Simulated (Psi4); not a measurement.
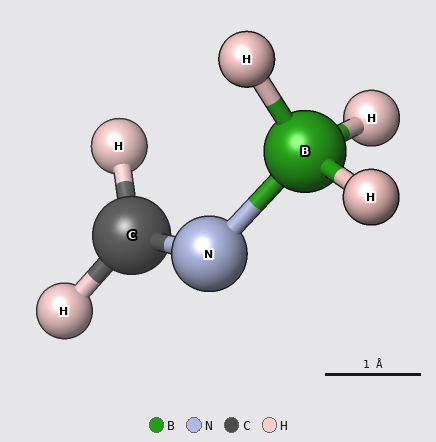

Fig. 1: The input geometry (ball-and-stick view, seen at a tilt).

# CH5BN (charge −1): single-point calculation

CH5BN, charge −1, computed with DLPNO-MP2/def2-SVPD, RHF, sfX2C (Psi4 1.11).

The geometry comes from this level: GFN2-xTB.

## Input (job.inp)
```
memory 1600 MB

molecule molecule1 {
  -1 1
  B
  N 1 r2
  C 2 r3 1 a3
  H 1 r4 2 a4 3 d4
  H 1 r5 4 a5 2 d5
  H 1 r6 5 a6 4 d6
  H 3 r7 2 a7 1 d7
  H 3 r8 7 a8 2 d8

  r2 = 1.546649
  r3 = 1.236894
  a3 = 122.86669
  r4 = 1.227342
  a4 = 109.77161
  d4 = -58.27377
  r5 = 1.222397
  a5 = 110.05819
  d5 = 119.094
  r6 = 1.226915
  a6 = 109.92617
  d6 = -120.54684
  r7 = 1.118083
  a7 = 126.76941
  d7 = 0.06431
  r8 = 1.10638
  a8 = 112.40291
  d8 = 179.87031
  units angstrom
  symmetry c1
}

set {
  basis           def2-SVPD
  reference       rhf
  scf_type        df
  freeze_core     true
  pno_convergence normal
  relativistic    x2c
}

energy('dlpno-mp2')
```

Hardware: 1 thread of Intel Xeon @ 2.60GHz (Ice Lake), 24 GiB of memory available, shared host.

Launch command:
```bash
psi4 job.inp job.out -n 1
```

## Log
```
Psi4 1.11 release

Relativistic analytic gradients are not implemented yet, re-routing to finite differences.

   => Loading Basis Set <=

    Name: DEF2-SVPD
    Role: ORBITAL
    Keyword: BASIS

         ---------------------------------------------------------
                                   SCF
                              RHF Reference
                        1 Threads,   1525 MiB Core
         ---------------------------------------------------------

  ==> Geometry <==

    Molecular point group: c1
    Full point group: C1

    Geometry (in Angstrom), charge = -1, multiplicity = 1:

       Center              X                  Y                   Z               Mass
    ------------   -----------------  -----------------  -----------------  -----------------
         B            0.000194446992     0.370319262670    -1.242516940657    11.009305360000
         N            0.000194446992     0.370319262670     0.304132059343    14.003074004430
         C            0.000194446992    -0.668591926952     0.975377399972    12.000000000000
         H            0.982593414494    -0.237044175852    -1.657691972616     1.007825032230
         H            0.031602222850     1.530544434616    -1.626112466709     1.007825032230
         H           -1.019349218518    -0.177315628982    -1.649883061963     1.007825032230
         H            0.001199733924    -1.716796027763     0.586305751903     1.007825032230
         H           -0.003187219509    -0.629227830838     2.081051735691     1.007825032230

  Running in c1 symmetry.

  Rotational constants: A =      1.72537  B =      0.32745  C =      0.29466 [cm^-1]
  Rotational constants: A =  51725.16970  B =   9816.57540  C =   8833.72986 [MHz]
  Nuclear repulsion =   63.941248251044833

  Charge       = -1
  Multiplicity = 1
  Electrons    = 24
  Nalpha       = 12
  Nbeta        = 12

  ==> Algorithm <==

  SCF Algorithm Type is DF.
  DIIS enabled.
  MOM disabled.
  Fractional occupation disabled.
  Guess Type is SAD.
  Energy threshold   = 1.00e-08
  Density threshold  = 1.00e-08
  Integral threshold = 1.00e-12

  ==> Primary Basis <==

  Basis Set: DEF2-SVPD
    Blend: DEF2-SVPD
    Number of shells: 44
    Number of basis functions: 100
    Number of Cartesian functions: 106
    Spherical Harmonics?: true
    Max angular momentum: 2

   => Loading Basis Set <=

    Name: (DEF2-SVPD AUX)
    Role: JKFIT
    Keyword: DF_BASIS_SCF

   => Loading Basis Set <=

    Name: (DEF2-SVPD AUX)
    Role: DECON
    Keyword: BASIS_RELATIVISTIC

  ==> Integral Setup <==

  DFHelper Memory: AOs need 0.026 GiB; user supplied 1.118 GiB.
  SCF_SUBTYPE=INCORE selected. In-core MEM_DF algorithm will be used.
  Using in-core AOs.

  ==> MemDFJK: Density-Fitted J/K Matrices <==

    J tasked:                   Yes
    K tasked:                   Yes
    wK tasked:                   No
    Memory [MiB]:              1144
    Algorithm:                 Core
    Schwarz Cutoff:           1E-12
    Mask sparsity (%):       0.0400
    Fitting Condition:        1E-10

   => Auxiliary Basis Set <=

  Basis Set: (DEF2-SVPD AUX)
    Blend: DEF2-UNIVERSAL-JKFIT
    Number of shells: 105
    Number of basis functions: 317
    Number of Cartesian functions: 371
    Spherical Harmonics?: true
    Max angular momentum: 4

 OEINTS: Using relativistic (X2C) overlap, kinetic, and potential integrals.
         ------------------------------------------------------------
         Spin-Free X2C Integrals at the One-Electron Level (SFX2C-1e)
         ------------------------------------------------------------

  ==> X2C Options <==

    Computational Basis: DEF2-SVPD
    X2C Basis: (DEF2-SVPD AUX)
    The X2C Hamiltonian will be computed in the X2C Basis

    Comparing only 100 out of 140 elements of H_Dirac

    The 1-norm of |H_X2C - H_Dirac| is: 25.631470377055

    WARNING: The X2C and Dirac Hamiltonians have substatially different eigenvalues!
             This is probably caused by the recontraction of the basis set.

  Minimum eigenvalue in the overlap matrix is 2.4325045301E-04.
  Reciprocal condition number of the overlap matrix is 2.7777410907E-05.
    Using symmetric orthogonalization.

  ==> Pre-Iterations <==

  SCF Guess: Superposition of Atomic Densities via on-the-fly atomic UHF (no occupation information).

   -------------------------
    Irrep   Nso     Nmo
   -------------------------
     A        100     100
   -------------------------
    Total     100     100
   -------------------------

  ==> Iterations <==

                           Total Energy        Delta E     RMS |[F,P]|

   @DF-RHF iter SAD:  -118.85936453337118   -1.18859e+02   0.00000e+00
   @DF-RHF iter   1:  -119.70019177891605   -8.40827e-01   4.57593e-03 DIIS/ADIIS
   @DF-RHF iter   2:  -119.78832104092055   -8.81293e-02   3.30123e-03 DIIS/ADIIS
   @DF-RHF iter   3:  -119.83947687284693   -5.11558e-02   4.80718e-04 DIIS/ADIIS
   @DF-RHF iter   4:  -119.84135559546371   -1.87872e-03   1.74543e-04 DIIS/ADIIS
   @DF-RHF iter   5:  -119.84167311987969   -3.17524e-04   4.92350e-05 DIIS
   @DF-RHF iter   6:  -119.84171474784975   -4.16280e-05   2.17390e-05 DIIS
   @DF-RHF iter   7:  -119.84172148323383   -6.73538e-06   6.54308e-06 DIIS
   @DF-RHF iter   8:  -119.84172220817325   -7.24939e-07   1.89917e-06 DIIS
   @DF-RHF iter   9:  -119.84172227201259   -6.38393e-08   2.97833e-07 DIIS
   @DF-RHF iter  10:  -119.84172227397052   -1.95793e-09   7.01789e-08 DIIS
   @DF-RHF iter  11:  -119.84172227407061   -1.00087e-10   1.46964e-08 DIIS
   @DF-RHF iter  12:  -119.84172227407605   -5.44276e-12   3.07827e-09 DIIS
  Energy and wave function converged.

  ==> Post-Iterations <==

    Orbital Energies [Eh]
    ---------------------

    Doubly Occupied:

       1A    -15.344622     2A    -11.081606     3A     -7.329400
       4A     -0.979088     5A     -0.619272     6A     -0.495896
       7A     -0.418259     8A     -0.338757     9A     -0.282155
      10A     -0.221890    11A     -0.177237    12A     -0.155504

    Virtual:

      13A      0.230197    14A      0.251631    15A      0.311649
      16A      0.334071    17A      0.351860    18A      0.366276
      19A      0.378967    20A      0.385381    21A      0.394107
      22A      0.414391    23A      0.419560    24A      0.429320
      25A      0.458868    26A      0.476242    27A      0.519449
      28A      0.532140    29A      0.562720    30A      0.586801
      31A      0.591815    32A      0.600504    33A      0.606172
      34A      0.623307    35A      0.637485    36A      0.660714
      37A      0.669196    38A      0.671981    39A      0.677205
      40A      0.693152    41A      0.715171    42A      0.721019
      43A      0.740710    44A      0.759664    45A      0.767359
      46A      0.794579    47A      0.817677    48A      0.872371
      49A      0.917574    50A      0.941488    51A      0.958637
      52A      0.970692    53A      0.984800    54A      1.009133
      55A      1.083405    56A      1.094971    57A      1.183348
      58A      1.244258    59A      1.337817    60A      1.389007
      61A      1.394947    62A      1.449041    63A      1.499411
      64A      1.510236    65A      1.539878    66A      1.613534
      67A      1.642392    68A      1.759389    69A      1.793344
      70A      1.868837    71A      1.902196    72A      1.930390
      73A      1.987985    74A      2.071609    75A      2.111353
      76A      2.145789    77A      2.151019    78A      2.157234
      79A      2.221839    80A      2.287135    81A      2.333888
      82A      2.374961    83A      2.495444    84A      2.502091
      85A      2.540275    86A      2.609326    87A      2.670305
      88A      2.755419    89A      2.779451    90A      3.062019
      91A      3.100326    92A      3.112436    93A      3.173206
      94A      3.190071    95A      3.201232    96A      3.287121
      97A      3.429455    98A      3.553447    99A      3.928885
     100A      3.961938

    Final Occupation by Irrep:
              A
    DOCC [    12 ]
    NA   [    12 ]
    NB   [    12 ]

  @DF-RHF Final Energy:  -119.84172227407605

   => Energetics <=

    Nuclear Repulsion Energy =             63.9412482510448328
    One-Electron Energy =                -292.6785692880885108
    Two-Electron Energy =                 108.8955987629676230
    Total Energy =                       -119.8417222740760479

Computation Completed

Properties will be evaluated at   0.000000,   0.000000,   0.000000 [a0]

Properties computed using the SCF density matrix

 Multipole Moments:

 ------------------------------------------------------------------------------------
     Multipole            Electronic (a.u.)      Nuclear  (a.u.)        Total (a.u.)
 ------------------------------------------------------------------------------------

 L = 1.  Multiply by 2.5417464519 to convert [e a0] to [Debye]
 Dipole X            :          0.0062182           -0.0068805           -0.0006624
 Dipole Y            :          0.5984446           -1.5071693           -0.9087247
 Dipole Z            :          2.5951544           -0.9405656            1.6545888
 Magnitude           :                                                    1.8877090

 ------------------------------------------------------------------------------------

	total time  =          2 seconds =       0.03 minutes

  //>>>>>>>>>>>>>>>>>>>>>>>>>>>>>>>>>>>//
  //             DLPNO-MP2             //
  //<<<<<<<<<<<<<<<<<<<<<<<<<<<<<<<<<<<//

   => Loading Basis Set <=

    Name: (DEF2-SVPD AUX)
    Role: RIFIT
    Keyword: DF_BASIS_MP2

   --------------------------------------------
                     DLPNO-MP2
   --------------------------------------------

  DLPNO convergence set to NORMAL.

  Detailed DLPNO thresholds and cutoffs:
    T_CUT_DO     = 1.000e-02
    T_CUT_PNO    = 1.000e-08
    T_CUT_DO_IJ  = 1.000e-05
    T_CUT_PRE    = 1.000e-06
    T_CUT_DO_PRE = 3.000e-02
    T_CUT_MKN    = 1.000e-03
    T_CUT_CLMO   = 1.000e-04
    T_CUT_CPAO   = 1.000e-04
    S_CUT        = 1.000e-08
    F_CUT        = 1.000e-05

  ==> Boys Localizer <==

    Convergence =   1.000E-12
    Maxiter     =        1000

    Iteration                   Metric       Residual
    @Boys    0   1.5190560409465682E+01              -
    @Boys    1   5.6353640912146666E+01   2.709780E+00
    @Boys    2   6.5180642123282155E+01   1.566359E-01
    @Boys    3   6.5473560023700415E+01   4.493940E-03
    @Boys    4   6.5479925887804612E+01   9.722801E-05
    @Boys    5   6.5480249234373503E+01   4.938102E-06
    @Boys    6   6.5480275017823374E+01   3.937592E-07
    @Boys    7   6.5480277194172146E+01   3.323671E-08
    @Boys    8   6.5480277467503115E+01   4.174249E-09
    @Boys    9   6.5480277483618508E+01   2.461106E-10
    @Boys   10   6.5480277484676719E+01   1.616076E-11
    @Boys   11   6.5480277484810657E+01   2.045460E-12
    @Boys   12   6.5480277484816909E+01   9.549098E-14

    Boys Localizer converged.

  ==> Forming Local MO Domains <==

    Auxiliary BFs per Local MO:
      Average =  278 AUX BFs (6 atoms)
      Min     =  238 AUX BFs (5 atoms)
      Max     =  284 AUX BFs (7 atoms)

    Projected AOs per Local MO:
      Average =   95 PAOs (7 atoms)
      Min     =   92 PAOs (7 atoms)
      Max     =  100 PAOs (8 atoms)

    Local MOs per Local MO:
      Average =    9 LMOs
      Min     =    9 LMOs
      Max     =    9 LMOs

    Screened 0 of 81 LMO pairs (0.00 %)
             0 pairs met overlap criteria
             9 pairs met energy criteria

    Screened LMO pair energy =  0.000000000000

  ==> Merging LMO Domains into LMO Pair Domains <==

    Auxiliary BFs per Local MO pair:
      Average =  296 AUX BFs (7 atoms)
      Min     =  238 AUX BFs (5 atoms)
      Max     =  307 AUX BFs (8 atoms)

    Local MOs per Local MO pair:
      Average =    9 LMOs
      Min     =    9 LMOs
      Max     =    9 LMOs

    Projected AOs per Local MO pair:
      Average =   98 PAOs (7 atoms)
      Min     =   92 PAOs (7 atoms)
      Max     =  100 PAOs (8 atoms)

    Coefficient sparsity in AO -> LMO transform:   0.00 %
    Coefficient sparsity in AO -> PAO transform:   0.00 %
    Coefficient sparsity in combined transforms:   0.00 %

    Storing transformed LMO/PAO integrals in sparse format.
    Required memory: 0.002 GiB (0.00 % reduction from dense format)

  ==> Transforming 3-Index Integrals to LMO/PAO basis <==

  ==> Forming Pair Natural Orbitals <==

    Natural Orbitals per Local MO pair:
      Avg:  51 NOs
      Min:  38 NOs
      Max:  58 NOs

    PNO truncation energy = -0.000019515225

  ==> Local MP2 <==

    E_CONVERGENCE = 1.00e-06
    R_CONVERGENCE = 1.00e-06

                     Corr. Energy    Delta E     Max R
  @LMP2 iter   0:  -0.433083033318 -4.331e-01  7.063e-04
  @LMP2 iter   1:  -0.438984254772 -5.901e-03  2.305e-04
  @LMP2 iter   2:  -0.439315044841 -3.308e-04  7.597e-05
  @LMP2 iter   3:  -0.439353673472 -3.863e-05  2.187e-05
  @LMP2 iter   4:  -0.439356162929 -2.489e-06  4.513e-06
  @LMP2 iter   5:  -0.439356295048 -1.321e-07  9.754e-07

  Total DLPNO-MP2 Correlation Energy:  -0.439375810272
    MP2 Correlation Energy:            -0.439356295048
    LMO Truncation Correction:          0.000000000000
    PNO Truncation Correction:         -0.000019515225

	total time  =          0 seconds =       0.00 minutes

    Psi4 run time: 0:00:01.89
```

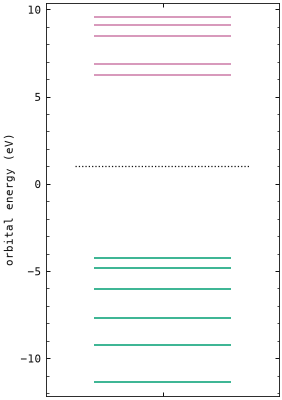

Fig. 2: Orbital energies near the frontier (SCF reference); the dotted line parts filled from empty levels, and levels within 0.02 eV of each other stand side by side. Highest filled −4.23 eV, lowest empty 6.26 eV, 10.49 eV apart.

## Summary

- outcome: converged
- total energy: −120.281098 hartree
- SCF energy: −119.841722 hartree
- MP2 energy: −120.281098 hartree
- correlation energy: −0.439376 hartree
- basis functions: 100
- HOMO of the SCF reference: −4.23 eV
- LUMO of the SCF reference: 6.26 eV
- wall time: 2.8 s
- peak memory: 0.24 GiB
